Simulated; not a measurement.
A series of calculations on CH5NSSi

**1. Relaxation**

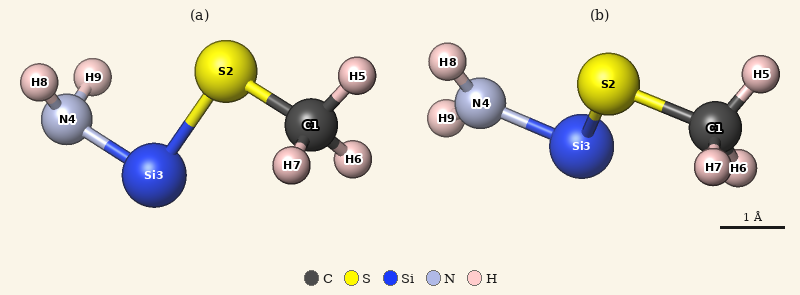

The structure of CH₅NSSi (coarse preliminary run) before (left) and after (right) a relaxation, at one scale.

Style: ball-and-stick. Shown at a tilt.

Level of theory: RKS PBE-D4/def2-SVP.

Input file:
```yaml
crystal:
  periodic: [false, false, false]
  atoms:
    - {symbol: C, position_ang: [-0.499500, 0.453500, -1.748900]}
    - {symbol: S, position_ang: [0.176900, 0.736100, -0.126900]}
    - {symbol: Si, position_ang: [-0.078400, -1.162100, 0.810600]}
    - {symbol: N, position_ang: [0.728100, -0.864300, 2.344800]}
    - {symbol: H, position_ang: [-0.474900, 1.424200, -2.344300]}
    - {symbol: H, position_ang: [-1.603900, 0.240900, -1.679000]}
    - {symbol: H, position_ang: [0.012900, -0.278600, -2.307900]}
    - {symbol: H, position_ang: [1.647100, -0.525800, 2.207200]}
    - {symbol: H, position_ang: [0.180200, -0.070200, 2.827300]}
basis:
  gaussian: {orbitals: def2-SVP}
hamiltonian: {xc: pbe, dispersion: d4}
relax: {f_tol: 0.03, max_steps: 250}
```

**What changed between the two?**

The optimiser took 13 steps. The atom that moves furthest after the best rigid fit is H9 (0.98 Å). Largest moves by element: H 0.98 Å, Si 0.79 Å, S 0.69 Å, N 0.33 Å, C 0.14 Å. Among the contacts that change: C1–S2 1.780 → 1.836 Å, N4–H9 1.079 → 1.023 Å, C1–H7 1.054 → 1.107 Å, S2–Si3 2.132 → 2.178 Å. Among the angles between lasting bonds that change: Si3–N4–H8 111.3° → 128.1°, Si3–N4–H9 106.4° → 120.3°, H5–C1–H6 102.4° → 109.0°. Among other motions, groups turn about C1–S2 by about 55°.

**2. Relaxation**

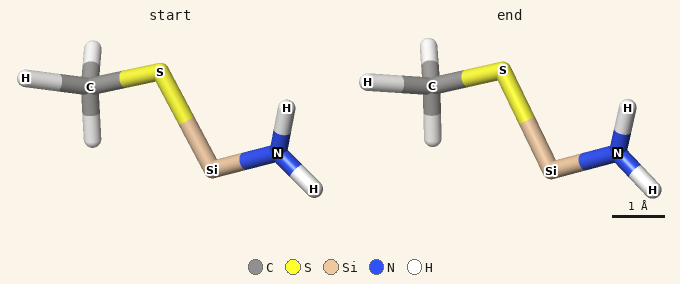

The structure of CH5NSSi before (left) and after (right) a constrained relaxation, at one scale.

The picture is a stick view, seen at a tilt.

Computed with an electronic-structure code, RKS PBE0-D4/def2-TZVP.

Input file:
```yaml
crystal:
  periodic: [false, false, false]
  atoms:
    - {symbol: C, position_ang: [-0.473359, 0.416513, -1.868590]}
    - {symbol: S, position_ang: [0.689560, 0.399906, -0.477260]}
    - {symbol: Si, position_ang: [-0.528341, -0.529790, 1.017601]}
    - {symbol: N, position_ang: [0.607038, -0.523735, 2.295757]}
    - {symbol: H, position_ang: [-0.680109, 1.753321, -2.287222]}
    - {symbol: H, position_ang: [-1.429775, -0.019221, -1.573524]}
    - {symbol: H, position_ang: [-0.055875, -0.160415, -2.692695]}
    - {symbol: H, position_ang: [1.551735, -0.170556, 2.276941]}
    - {symbol: H, position_ang: [0.359907, -0.903767, 3.195264]}
basis:
  gaussian: {orbitals: def2-TZVP}
hamiltonian: {xc: pbe0, dispersion: d4}
relax: {f_tol: 0.005, max_steps: 200, constraints: [{distance: [0, 4]}]}
```

What changed between the two?

The atom that moves furthest after the best rigid fit is H7 (0.10 Å). By element the largest moves are H 0.10 Å, S 0.07 Å, Si 0.05 Å, C 0.04 Å, N 0.02 Å. Some distances before and after: C1–S2 1.813 → 1.793 Å, S2–Si3 2.141 → 2.145 Å. Bond angles that change, for instance: H6–C1–H7 109.2° → 111.5°, S2–C1–H6 110.5° → 112.7°. Over 10 geometry steps the energy falls by 2.30 kJ/mol. The largest force component goes from 0.39 to 0.0035 eV/Å. The run took of the order of 110 core-seconds on a shared host.

**3. Scan**

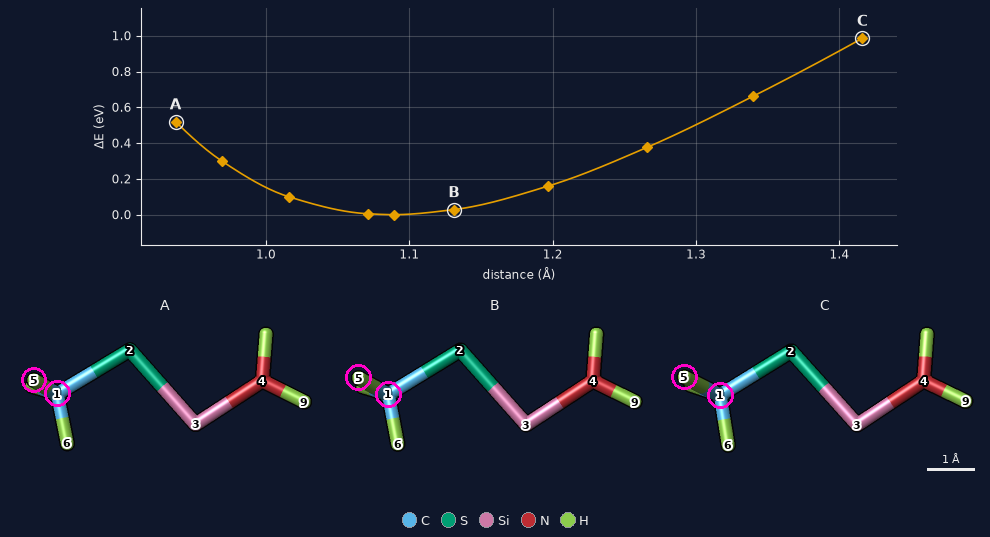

CH₅NSSi: one C–H bond length is varied, with all other coordinates relaxed. The lettered frames are marked on the plot. A stick model, seen tilted, with a slight tilt. The ringed atoms are those of the scanned coordinate.

Computed with an electronic-structure code: CCSD(T), basis def2-TZVPP, on geometries relaxed under the constraint at PBE0-D4/def2-TZVP. Coupled cluster with a frozen core. Energies are counted from the PBE0-D4/def2-TZVP minimum geometry at the same level.

**Read off the main features of the energy profile.**

Of the computed points the lowest is at the distance 1.089 Å, 0.000 eV. The end points stand at 0.519 eV (0.937 Å) and 0.986 eV (1.416 Å). The curvature at the lowest point is about 34 eV/Å² (5.4 mdyn/Å). The well is steeper on the short side, as for any bond.
